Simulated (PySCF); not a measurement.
Single-point calculation of CClF3 (charge +1)

CClF3, charge +1, multiplicity 2, computed with B3LYP/def2-SVPD, UKS (PySCF 2.14.0).

The geometry is that of the parent species in another charge or spin state. The geometry comes from this level: PBE0-D4/def2-TZVP.

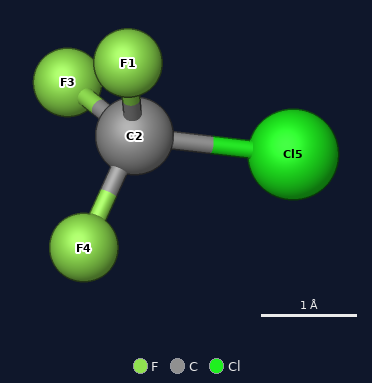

Fig. 1: The structure (ball-and-stick view, seen at a tilt; atoms are numbered from 1 in the order of the input).

The input (calc.py):
```python
from pyscf import gto, dft

system = gto.M(
    atom='''
F      0.403834     0.036094     2.505966
C     -0.004157    -0.155902     0.049322
F     -2.361402    -0.896864    -0.315773
F      1.533891    -1.887836    -0.885337
Cl     0.522131     2.765236    -1.432412
''',
    max_memory=1860,
    spin=1,
    unit='bohr',
    basis='def2-svpd',
    verbose=3,
    charge=1,
)

mf = dft.UKS(system, xc='b3lyp')
mf.grids.level = 5
mf.conv_tol = 1e-10
mf.kernel()
if not mf.converged:
    mf = mf.newton().run(mf.mo_coeff, mf.mo_occ)

e_final = mf.e_tot
print(f'total energy: {e_final:.8f} hartree')
```

Launch command:
```bash
OMP_NUM_THREADS=1 python calc.py
```

The program's output:
```
WARN: HOMO -0.365225429996512 >= LUMO -0.365225429996512

SCF not converged.
SCF energy = -796.991953662993 after 50 cycles  <S^2> = 0.75281617  2S+1 = 2.0028142
converged SCF energy = -796.991956328984  <S^2> = 0.75285226  2S+1 = 2.0028502
total energy: -796.99195633 hartree
```

Results in brief:

```tsv
quantity	value
outcome	converged
total energy	−796.991956 hartree
basis functions	116
⟨S²⟩	0.753
hardware	1 thread of Arm Neoverse V1, 24 GiB of memory available, shared host
wall time	5.8 min
peak memory	0.86 GiB
```

Notes:

Further notes kept with the run: dipole of an ion depends on the origin.
